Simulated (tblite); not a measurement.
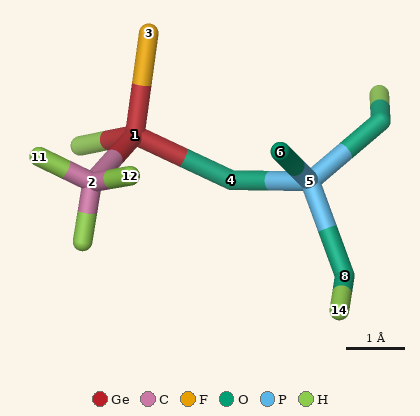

The starting structure (stick view, seen at a tilt; atoms are numbered from 1 in the order of the input). Sticks mark near contacts.

**Geometry relaxation, with input and output: CH6FGeO4P**

The run: geometry relaxation of CH6FGeO4P, SMILES [CH3][GeH]([F])[O]P(=O)(O)O. Method and program: GFN2-xTB geometry optimisation, gas phase (tblite 0.8.0).

### Output
```
step      E/eV     max force
  0    -836.98789    7.611
  1    -838.54260    4.064
  2    -838.38774   15.374
  3    -839.26019    1.561
  4    -839.43588    1.331
  5    -839.61983    1.106
  6    -839.71609    0.993
  7    -839.88405    0.767
  8    -839.91782    0.591
  9    -839.97158    0.685
 10    -839.99599    0.675
 11    -840.03989    0.594
 12    -840.06363    0.416
 13    -840.07985    0.384
 14    -840.09124    0.392
 15    -840.09903    0.264
 16    -840.10358    0.201
 17    -840.10616    0.114
 18    -840.10822    0.161
 19    -840.11068    0.186
 20    -840.11438    0.220
 21    -840.11928    0.230
 22    -840.12407    0.220
 23    -840.12769    0.140
 24    -840.13053    0.152
 25    -840.13264    0.137
 26    -840.13464    0.162
 27    -840.13717    0.174
 28    -840.14074    0.186
 29    -840.14526    0.245
 30    -840.14993    0.277
 31    -840.15166    0.396
 32    -840.15514    0.113
 33    -840.15629    0.112
 34    -840.15900    0.164
 35    -840.16031    0.171
 36    -840.16172    0.104
 37    -840.16260    0.076
 38    -840.16350    0.078
 39    -840.16471    0.155
 40    -840.16653    0.200
 41    -840.16848    0.168
 42    -840.16994    0.154
 43    -840.17063    0.137
 44    -840.17182    0.098
 45    -840.17288    0.126
 46    -840.17419    0.107
 47    -840.17503    0.063
 48    -840.17568    0.052
 49    -840.17611    0.056
 50    -840.17661    0.083
 51    -840.17727    0.065
 52    -840.17786    0.156
 53    -840.17838    0.071
 54    -840.17879    0.063
 55    -840.17935    0.054
 56    -840.17996    0.061
 57    -840.18097    0.064
 58    -840.18167    0.054
 59    -840.18213    0.046
 60    -840.18258    0.055
 61    -840.18333    0.076
 62    -840.18455    0.091
 63    -840.18591    0.092
 64    -840.18701    0.084
 65    -840.18785    0.104
 66    -840.18883    0.099
 67    -840.18994    0.084
 68    -840.19149    0.121
 69    -840.19193    0.061
 70    -840.19253    0.054
 71    -840.19319    0.096
 72    -840.19396    0.098
 73    -840.19449    0.101
 74    -840.19524    0.078
 75    -840.19578    0.076
 76    -840.19667    0.071
 77    -840.19758    0.090
 78    -840.19859    0.096
 79    -840.19963    0.107
 80    -840.20083    0.102
 81    -840.20184    0.138
 82    -840.20293    0.173
 83    -840.20399    0.095
 84    -840.20490    0.070
 85    -840.20527    0.053
 86    -840.20609    0.085
 87    -840.20692    0.077
 88    -840.20766    0.084
 89    -840.20820    0.075
 90    -840.20869    0.067
 91    -840.20930    0.068
 92    -840.21012    0.062
 93    -840.21117    0.076
 94    -840.21202    0.080
 95    -840.21283    0.095
 96    -840.21346    0.076
 97    -840.21452    0.073
 98    -840.21552    0.112
 99    -840.21706    0.125
100    -840.21863    0.128
101    -840.22048    0.134
102    -840.22201    0.116
103    -840.22189    0.287
104    -840.22386    0.112
105    -840.22453    0.074
106    -840.22575    0.067
107    -840.22612    0.087
108    -840.22654    0.084
109    -840.22677    0.069
110    -840.22701    0.047
111    -840.22737    0.055
112    -840.22777    0.069
113    -840.22818    0.060
114    -840.22863    0.049
115    -840.22918    0.066
116    -840.22802    0.211
117    -840.22997    0.082
118    -840.23030    0.084
119    -840.23102    0.150
120    -840.23165    0.063
121    -840.23202    0.061
122    -840.23296    0.076
123    -840.23338    0.067
124    -840.23372    0.053
125    -840.23412    0.067
126    -840.23440    0.053
127    -840.23452    0.031
128    -840.23470    0.026
129    -840.23488    0.028
130    -840.23517    0.034
131    -840.23538    0.041
132    -840.23565    0.040
133    -840.23592    0.057
134    -840.23622    0.054
135    -840.23658    0.078
136    -840.23693    0.040
137    -840.23727    0.050
138    -840.23749    0.046
139    -840.23772    0.035
140    -840.23792    0.044
141    -840.23813    0.033
142    -840.23830    0.045
143    -840.23846    0.053
144    -840.23862    0.051
145    -840.23880    0.040
146    -840.23897    0.031
147    -840.23910    0.031
148    -840.23922    0.024
149    -840.23931    0.021
150    -840.23939    0.021
151    -840.23943    0.014
152    -840.23947    0.015
153    -840.23950    0.014
154    -840.23952    0.011
155    -840.23954    0.008
156    -840.23955    0.007
```

### Trajectory as extended XYZ (Å, eV, eV/Å), 16 of the 27 frames kept, from step=0 to step=156
```
14
Properties=species:S:1:pos:R:3:forces:R:3 step=0 energy=-836.98789
Ge    0.9261    0.7282   -0.9269   -0.5070  -0.3400   0.9850
C    -0.6944    0.6615   -1.9623    1.0610  -0.1480   0.2340
F     0.9795    2.2395    0.0254    0.2420  -0.5920  -0.2510
O     0.9617   -0.7309    0.2590   -1.3850  -0.3820   1.9830
P    -0.2228   -1.0600    1.4634   -4.9250   3.8530  -1.4770
O    -1.5949   -0.0425    1.1929    6.0030  -4.5570   1.0620
O     0.4297   -0.7762    3.0158   -0.5570  -0.9810  -2.6140
O    -0.6971   -2.7272    1.3166    1.7730   2.2790   0.6290
H     2.1228    0.6786   -1.8391    0.5580  -0.1170   0.4600
H    -0.6997   -0.2135   -2.5401   -0.0320  -1.2870  -0.7440
H    -0.7287    1.4774   -2.6072   -0.0980   1.4720  -1.0680
H    -1.5120    0.6739   -1.3350   -1.8120   0.0090   1.3640
H     1.3634   -0.5614    3.1983   -0.6810  -0.2880  -0.6960
H    -1.5418   -3.0459    0.9683    0.3610   1.0790   0.1330
14
Properties=species:S:1:pos:R:3:forces:R:3 step=12 energy=-840.06363
Ge    0.8530    0.6246   -0.8660   -0.1110  -0.3520   0.1920
C    -0.7784    0.6362   -1.9572    0.0150   0.0330  -0.0070
F     1.0422    2.0809    0.0507   -0.0480   0.2400   0.1290
O     0.9119   -0.6400    0.4011    0.3570   0.1970  -0.0020
P    -0.2649   -0.9608    1.4126   -0.1170   0.0730  -0.1450
O    -1.4846   -0.2110    1.1294   -0.1190  -0.0100   0.1330
O     0.3395   -0.8441    2.8767   -0.0670   0.1910  -0.3470
O    -0.4444   -2.5304    1.2545   -0.0750  -0.1570  -0.0130
H     2.2204    0.5244   -1.4730    0.1290  -0.1580   0.0430
H    -0.7983   -0.2569   -2.5762   -0.0570  -0.0030   0.0000
H    -0.7523    1.5139   -2.5947   -0.0760   0.0430  -0.0620
H    -1.6607    0.6689   -1.3219    0.0530  -0.0160   0.0780
H     1.2650   -0.6208    2.8707    0.1640   0.0130   0.0320
H    -1.3566   -2.6835    1.0227   -0.0480  -0.0950  -0.0310
14
Properties=species:S:1:pos:R:3:forces:R:3 step=18 energy=-840.10822
Ge    0.8568    0.6095   -0.8500   -0.0360  -0.0230   0.0280
C    -0.7826    0.6354   -1.9534    0.0020   0.0100   0.0170
F     1.0268    2.0920    0.0668   -0.0540   0.0240  -0.0490
O     0.9522   -0.6149    0.4317   -0.0940   0.0300  -0.1280
P    -0.2680   -0.9542    1.3885   -0.0660   0.0770   0.0220
O    -1.5075   -0.2283    1.1243    0.0880  -0.0520  -0.0450
O     0.3447   -0.7839    2.8357   -0.0480   0.0390   0.0330
O    -0.4432   -2.5309    1.2218    0.0240   0.0320   0.0090
H     2.2422    0.4639   -1.4160    0.0640  -0.0460  -0.0080
H    -0.8271   -0.2549   -2.5778    0.0220   0.0190   0.0480
H    -0.7699    1.5153   -2.5926   -0.0050  -0.0120   0.0400
H    -1.6577    0.6670   -1.3057    0.0870   0.0080   0.0700
H     1.2868   -0.6240    2.8427   -0.0070  -0.0540  -0.0420
H    -1.3617   -2.6906    1.0132    0.0240  -0.0490   0.0050
14
Properties=species:S:1:pos:R:3:forces:R:3 step=30 energy=-840.14993
Ge    0.9179    0.6264   -0.8951   -0.0940  -0.2550  -0.0520
C    -0.7664    0.6497   -1.9202    0.0960  -0.0050   0.0640
F     1.0038    2.1279   -0.0251    0.0830   0.1350   0.0880
O     0.8986   -0.6139    0.3780   -0.0310   0.0770  -0.1050
P    -0.3157   -0.9237    1.3570    0.1440  -0.0170   0.0110
O    -1.5777   -0.2627    1.0618   -0.1100   0.0010  -0.0960
O     0.2929   -0.6278    2.7805   -0.0860   0.0880   0.0480
O    -0.4032   -2.5197    1.3013   -0.0370   0.0220  -0.0350
H     2.3396    0.4270   -1.3803   -0.1050   0.0170   0.0440
H    -0.8641   -0.2509   -2.5194    0.0010   0.0510  -0.0610
H    -0.8190    1.5362   -2.5449   -0.0070  -0.0460  -0.0420
H    -1.5618    0.6744   -1.1774   -0.0250   0.0160   0.0530
H     1.2334   -0.7837    2.7866    0.1290  -0.0640   0.0790
H    -1.2865   -2.7580    1.0265    0.0430  -0.0200   0.0050
14
Properties=species:S:1:pos:R:3:forces:R:3 step=42 energy=-840.16994
Ge    0.9055    0.6314   -0.9082    0.0710  -0.0220  -0.0290
C    -0.7789    0.6663   -1.9177   -0.0080   0.0150   0.0310
F     1.0910    2.1392   -0.0339   -0.0340  -0.0270   0.0070
O     0.8830   -0.6247    0.3308   -0.0040  -0.0200   0.0880
P    -0.3097   -0.9148    1.3399   -0.0850   0.0370   0.0240
O    -1.5872   -0.2950    1.0126    0.0280  -0.0370  -0.0490
O     0.2756   -0.5330    2.7528    0.1410  -0.0600   0.0120
O    -0.3602   -2.5142    1.3595    0.0030   0.0280   0.0050
H     2.3122    0.4169   -1.3996    0.0110  -0.0250  -0.0440
H    -0.8848   -0.2326   -2.5211    0.0250   0.0730  -0.0110
H    -0.8352    1.5519   -2.5440   -0.0380  -0.0410  -0.0030
H    -1.5632    0.6838   -1.1610   -0.0390   0.0410  -0.0230
H     1.1590   -0.8838    2.8844   -0.1190   0.0420  -0.0140
H    -1.2153   -2.7899    1.0349    0.0480  -0.0030   0.0060
14
Properties=species:S:1:pos:R:3:forces:R:3 step=54 energy=-840.17879
Ge    0.9024    0.6176   -0.9210    0.0080  -0.0090   0.0380
C    -0.7916    0.6970   -1.9146    0.0190  -0.0050   0.0100
F     1.1244    2.1084   -0.0341    0.0040   0.0290  -0.0090
O     0.8952   -0.6221    0.3395   -0.0180  -0.0340  -0.0100
P    -0.3049   -0.9066    1.3420   -0.0100  -0.0080   0.0040
O    -1.5851   -0.3255    0.9624   -0.0210   0.0030  -0.0050
O     0.2548   -0.4795    2.7512   -0.0110  -0.0190   0.0080
O    -0.3179   -2.5048    1.4244    0.0230   0.0020   0.0030
H     2.2839    0.3680   -1.4645    0.0240  -0.0140  -0.0150
H    -0.8898   -0.1932   -2.5301   -0.0580   0.0200  -0.0150
H    -0.8445    1.5829   -2.5401    0.0170   0.0000   0.0150
H    -1.5837    0.7174   -1.1665   -0.0030  -0.0030  -0.0190
H     1.0754   -0.9314    2.9472    0.0100   0.0410   0.0080
H    -1.1268   -2.8268    1.0335    0.0160  -0.0030  -0.0130
14
Properties=species:S:1:pos:R:3:forces:R:3 step=60 energy=-840.18258
Ge    0.8972    0.5958   -0.9159   -0.0070   0.0110  -0.0300
C    -0.7915    0.7084   -1.9171   -0.0340   0.0120   0.0140
F     1.1347    2.0941   -0.0394    0.0110  -0.0180  -0.0390
O     0.9014   -0.6296    0.3566   -0.0120  -0.0030  -0.0130
P    -0.3069   -0.9117    1.3518   -0.0230   0.0060  -0.0050
O    -1.5862   -0.3452    0.9451    0.0250  -0.0360   0.0250
O     0.2288   -0.4674    2.7648    0.0210  -0.0120  -0.0200
O    -0.2969   -2.5078    1.4533   -0.0180  -0.0130   0.0020
H     2.2604    0.3349   -1.5040    0.0260  -0.0120   0.0410
H    -0.9267   -0.1620   -2.5540    0.0320   0.0140   0.0080
H    -0.8143    1.6090   -2.5239    0.0030  -0.0020   0.0140
H    -1.5900    0.7375   -1.1773   -0.0150   0.0200   0.0110
H     1.0551   -0.9049    2.9729   -0.0200   0.0510   0.0030
H    -1.0733   -2.8495    1.0163    0.0100  -0.0180  -0.0100
14
Properties=species:S:1:pos:R:3:forces:R:3 step=72 energy=-840.19396
Ge    0.8959    0.5354   -0.9478   -0.0470   0.0140   0.0060
C    -0.8098    0.7783   -1.9003   -0.0090  -0.0160  -0.0090
F     1.2146    2.0546   -0.1374    0.0440   0.0090   0.0480
O     0.8731   -0.6622    0.3531   -0.0090   0.0350  -0.0090
P    -0.3326   -0.9440    1.3542   -0.0120   0.0030  -0.0180
O    -1.6267   -0.4639    0.8910   -0.0280   0.0140  -0.0140
O     0.1472   -0.3892    2.7453   -0.0520   0.0090  -0.0170
O    -0.2437   -2.5260    1.5584    0.0770  -0.0020   0.0610
H     2.2482    0.1891   -1.5133    0.0110  -0.0110  -0.0290
H    -1.0031   -0.0511   -2.5766   -0.0060   0.0470   0.0240
H    -0.7878    1.7113   -2.4592    0.0040  -0.0550   0.0260
H    -1.5919    0.8189   -1.1412    0.0410  -0.0190  -0.0180
H     0.9652   -0.7920    3.0329    0.0370   0.0030  -0.0230
H    -0.8568   -2.9577    0.9704   -0.0510  -0.0310  -0.0270
14
Properties=species:S:1:pos:R:3:forces:R:3 step=84 energy=-840.20490
Ge    0.9034    0.5113   -0.9667    0.0070  -0.0140   0.0290
C    -0.8135    0.8426   -1.8710    0.0190  -0.0110   0.0310
F     1.3828    1.9881   -0.1465   -0.0120  -0.0010  -0.0180
O     0.8249   -0.6538    0.3535    0.0050  -0.0230  -0.0140
P    -0.3857   -0.9765    1.3377    0.0310  -0.0300  -0.0070
O    -1.6986   -0.6087    0.8262    0.0100  -0.0010  -0.0110
O     0.0216   -0.3337    2.7136    0.0160   0.0060  -0.0170
O    -0.1754   -2.5352    1.6223    0.0280  -0.0160   0.0040
H     2.2083    0.0524   -1.5714   -0.0200   0.0110  -0.0100
H    -1.0468    0.0469   -2.5725    0.0250  -0.0020  -0.0080
H    -0.7881    1.7943   -2.3934    0.0030  -0.0020   0.0210
H    -1.5728    0.8583   -1.0908   -0.0240   0.0160   0.0210
H     0.8922   -0.6192    2.9938   -0.0580   0.0260  -0.0310
H    -0.6605   -3.0654    0.9944   -0.0300   0.0400   0.0100
14
Properties=species:S:1:pos:R:3:forces:R:3 step=96 energy=-840.21346
Ge    0.9130    0.4848   -0.9652    0.0140  -0.0330  -0.0030
C    -0.8111    0.8906   -1.8107   -0.0270  -0.0090  -0.0220
F     1.4938    1.9325   -0.1576   -0.0070  -0.0060   0.0120
O     0.8323   -0.6849    0.3487   -0.0230  -0.0180  -0.0270
P    -0.3982   -1.0267    1.3029    0.0220  -0.0070   0.0040
O    -1.7141   -0.7794    0.7295    0.0280   0.0620  -0.0340
O    -0.0821   -0.2691    2.6440   -0.0360  -0.0140  -0.0090
O    -0.1188   -2.5544    1.6719    0.0350   0.0230  -0.0200
H     2.1591   -0.0261   -1.6464    0.0030   0.0170   0.0170
H    -1.0522    0.1300   -2.5472   -0.0200  -0.0140  -0.0240
H    -0.7741    1.8613   -2.2958   -0.0070   0.0220   0.0250
H    -1.5756    0.8799   -1.0350    0.0270   0.0110   0.0190
H     0.8141   -0.4327    2.9365   -0.0020   0.0040   0.0120
H    -0.5944   -3.1045    1.0535   -0.0070  -0.0390   0.0490
14
Properties=species:S:1:pos:R:3:forces:R:3 step=102 energy=-840.22201
Ge    0.9339    0.4648   -0.9927    0.0160  -0.0360   0.0470
C    -0.8112    0.9263   -1.7603    0.0420  -0.0030   0.0310
F     1.5466    1.8925   -0.1615    0.0000  -0.0500  -0.0060
O     0.8542   -0.7296    0.3060    0.0190   0.0190   0.0060
P    -0.3945   -1.0583    1.2372    0.1090   0.0080  -0.0400
O    -1.6868   -0.9005    0.5856   -0.0960   0.0320   0.0320
O    -0.1732   -0.2032    2.5401    0.0310   0.0190  -0.0070
O    -0.0688   -2.5400    1.7254    0.0030  -0.0500  -0.0010
H     2.1564   -0.0650   -1.6973    0.0370   0.0280   0.0010
H    -1.0926    0.2005   -2.5169   -0.0380   0.0310  -0.0250
H    -0.7869    1.9243   -2.1857   -0.0070   0.0070  -0.0300
H    -1.5249    0.8796   -0.9404   -0.0630  -0.0020  -0.0080
H     0.7069   -0.3339    2.8961   -0.0600   0.0230  -0.0150
H    -0.5672   -3.1561    1.1936    0.0080  -0.0250   0.0140
14
Properties=species:S:1:pos:R:3:forces:R:3 step=114 energy=-840.22863
Ge    0.9510    0.4191   -1.0114   -0.0030   0.0060   0.0000
C    -0.8072    0.9830   -1.6820   -0.0070  -0.0050  -0.0320
F     1.6515    1.7922   -0.1556   -0.0120  -0.0130   0.0040
O     0.8779   -0.7903    0.2707    0.0150  -0.0210   0.0100
P    -0.3903   -1.1231    1.1692   -0.0300  -0.0310  -0.0220
O    -1.6637   -1.1075    0.4617   -0.0320   0.0140   0.0000
O    -0.3055   -0.1280    2.3891    0.0340  -0.0160  -0.0110
O    -0.0007   -2.5380    1.7943   -0.0070   0.0310   0.0030
H     2.1377   -0.1110   -1.7764    0.0020   0.0040   0.0050
H    -1.1412    0.3368   -2.4895    0.0140   0.0030   0.0220
H    -0.7651    2.0100   -2.0347   -0.0030  -0.0070   0.0370
H    -1.5025    0.8861   -0.8487   -0.0020   0.0260  -0.0340
H     0.5665   -0.1139    2.7836   -0.0050  -0.0070  -0.0040
H    -0.5166   -3.2140    1.3590    0.0360   0.0160   0.0230
14
Properties=species:S:1:pos:R:3:forces:R:3 step=126 energy=-840.23440
Ge    0.9513    0.3641   -1.0319    0.0200   0.0240   0.0130
C    -0.7935    1.0581   -1.6069    0.0070  -0.0130   0.0240
F     1.7210    1.6616   -0.1156    0.0010  -0.0040   0.0050
O     0.8629   -0.9032    0.1883    0.0110  -0.0190  -0.0130
P    -0.4121   -1.1937    1.0937    0.0340  -0.0040   0.0030
O    -1.6585   -1.3582    0.3604   -0.0420   0.0100  -0.0310
O    -0.4325   -0.0338    2.1623    0.0070   0.0220   0.0090
O     0.0611   -2.4638    1.9298   -0.0180  -0.0330   0.0220
H     2.0972   -0.1597   -1.8593   -0.0030   0.0010   0.0030
H    -1.1692    0.5098   -2.4646   -0.0110  -0.0020  -0.0220
H    -0.7072    2.1129   -1.8513   -0.0140   0.0030  -0.0060
H    -1.4794    0.9154   -0.7732   -0.0090  -0.0010  -0.0010
H     0.4037    0.0394    2.6226    0.0080   0.0110  -0.0070
H    -0.3529   -3.2475    1.5749    0.0110   0.0050   0.0000
14
Properties=species:S:1:pos:R:3:forces:R:3 step=138 energy=-840.23749
Ge    0.9653    0.3566   -1.0126   -0.0020  -0.0070  -0.0190
C    -0.7862    1.0634   -1.5537   -0.0060   0.0100  -0.0100
F     1.7331    1.6031   -0.0264   -0.0010   0.0020   0.0230
O     0.8734   -0.9834    0.1343    0.0010  -0.0270  -0.0330
P    -0.4134   -1.2272    1.0378   -0.0020   0.0280   0.0070
O    -1.6505   -1.4471    0.3023   -0.0020  -0.0090   0.0020
O    -0.4518    0.0159    2.0115    0.0220   0.0150   0.0370
O     0.0484   -2.4292    1.9746    0.0090   0.0080   0.0000
H     2.1102   -0.1197   -1.8679    0.0070   0.0000   0.0010
H    -1.1546    0.5512   -2.4379   -0.0010   0.0010   0.0100
H    -0.7174    2.1297   -1.7521    0.0120  -0.0120   0.0030
H    -1.4723    0.8773   -0.7289   -0.0050  -0.0160   0.0020
H     0.3916    0.1455    2.4481   -0.0300   0.0090  -0.0050
H    -0.3838   -3.2347    1.7002   -0.0030   0.0000  -0.0180
14
Properties=species:S:1:pos:R:3:forces:R:3 step=144 energy=-840.23862
Ge    0.9645    0.3475   -1.0116    0.0200  -0.0110   0.0010
C    -0.7864    1.0639   -1.5467    0.0230  -0.0170   0.0170
F     1.7216    1.5766    0.0105   -0.0130  -0.0120   0.0020
O     0.8609   -1.0141    0.1095   -0.0080   0.0130  -0.0040
P    -0.4198   -1.2296    1.0309    0.0230   0.0020   0.0170
O    -1.6607   -1.4638    0.3076   -0.0470   0.0080  -0.0160
O    -0.4490    0.0327    1.9801    0.0000   0.0080  -0.0160
O     0.0423   -2.4129    1.9895    0.0190  -0.0120   0.0070
H     2.1245   -0.1159   -1.8556   -0.0130   0.0110  -0.0020
H    -1.1561    0.5637   -2.4365    0.0050   0.0130  -0.0160
H    -0.7102    2.1324   -1.7257   -0.0120   0.0040  -0.0170
H    -1.4732    0.8656   -0.7253    0.0020  -0.0090   0.0140
H     0.4013    0.1832    2.3941    0.0040   0.0060   0.0150
H    -0.3680   -3.2278    1.7084   -0.0010  -0.0030  -0.0030
14
Properties=species:S:1:pos:R:3:forces:R:3 step=156 energy=-840.23955
Ge    0.9665    0.3531   -1.0086    0.0000   0.0010   0.0040
C    -0.7856    1.0510   -1.5577   -0.0010   0.0030  -0.0030
F     1.7025    1.5750    0.0350   -0.0010   0.0000  -0.0020
O     0.8496   -1.0166    0.0993   -0.0050   0.0020   0.0010
P    -0.4227   -1.2169    1.0368    0.0030  -0.0020   0.0020
O    -1.6784   -1.4241    0.3298   -0.0040   0.0010  -0.0050
O    -0.4214    0.0382    1.9946    0.0010  -0.0010   0.0020
O     0.0352   -2.4162    1.9783    0.0060  -0.0010   0.0030
H     2.1359   -0.0957   -1.8459    0.0000   0.0000   0.0030
H    -1.1446    0.5419   -2.4473    0.0000   0.0030  -0.0010
H    -0.7259    2.1191   -1.7459    0.0010   0.0020   0.0010
H    -1.4721    0.8477   -0.7366   -0.0030  -0.0030  -0.0050
H     0.4291    0.1698    2.4151    0.0040  -0.0020  -0.0020
H    -0.3763   -3.2250    1.6822   -0.0020  -0.0020   0.0040
```

This output came from the following input.

### The input
```
{"job": {"kind": "relax", "xc": "GFN2-xTB", "basis": "xTB"}, "charge": 0, "multiplicity": 1}
Ge     0.926055     0.728160    -0.926858
C     -0.694409     0.661492    -1.962259
F      0.979549     2.239503     0.025403
O      0.961733    -0.730870     0.258955
P     -0.222784    -1.060024     1.463362
O     -1.594930    -0.042518     1.192881
O      0.429673    -0.776239     3.015836
O     -0.697066    -2.727247     1.316615
H      2.122822     0.678619    -1.839090
H     -0.699712    -0.213457    -2.540125
H     -0.728726     1.477363    -2.607193
H     -1.512049     0.673935    -1.334959
H      1.363443    -0.561440     3.198331
H     -1.541752    -3.045875     0.968302
```

The first line tells a small driver script what to run in tblite; the rest is the geometry in Å.

Command:
```bash
OMP_NUM_THREADS=1 python <driver script> task.json out
```

### Key numbers

```json
{"quantity": "outcome", "value": "converged"}
{"quantity": "total energy", "value": "−840.2396 eV"}
{"quantity": "hardware", "value": "1 CPU thread, shared host"}
{"quantity": "wall time", "value": "4.4 s"}
{"quantity": "peak memory", "value": "0.18 GiB"}
```

Hardware used: one thread of Arm Neoverse V1. The machine was shared with other jobs.
